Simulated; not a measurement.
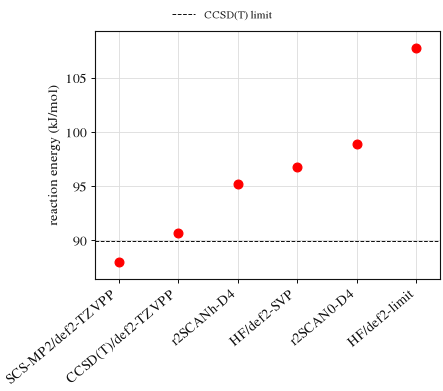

Electronic reaction energy of MgHBr ([MgH][Br]) + H₂O (O) → MgH₂O ([OH][MgH]) + HBr (Br) (SMILES in brackets) at several levels (functionals in def2-TZVPP unless a basis is named), isolated molecules at PBE0-D4 triple-zeta geometries, minima by their frequencies, no zero-point or thermal terms. The line is frozen-core CCSD(T) at the basis limit (MP2 extrapolated from triple and quadruple zeta, plus CCSD(T) less MP2 in a smaller set). The distance of SCS-MP2/def2-TZVPP, CCSD(T)/def2-TZVPP and HF/def2-SVP to the limit includes basis error.

### Which level comes closest to the line (CCSD(T) limit), and which misses most?

Closest CCSD(T)/def2-TZVPP (90.7 kJ/mol), against 90.0 kJ/mol; farthest HF/def2-limit (107.7 kJ/mol).

### Give the values.

| level | kJ/mol | less CCSD(T) limit |
| --- | --- | --- |
| SCS-MP2/def2-TZVPP | 88.1 | −1.9 |
| CCSD(T)/def2-TZVPP | 90.7 | 0.7 |
| r2SCANh-D4 | 95.3 | 5.3 |
| HF/def2-SVP | 96.8 | 6.8 |
| r2SCAN0-D4 | 98.9 | 8.9 |
| HF/def2-limit | 107.7 | 17.7 |
| CCSD(T) limit | 90.0 | 0.0 |

Caveats: no scalar relativity up to krypton; outer-core shells are correlated without core-valence functions, which makes the correlated values less sure.
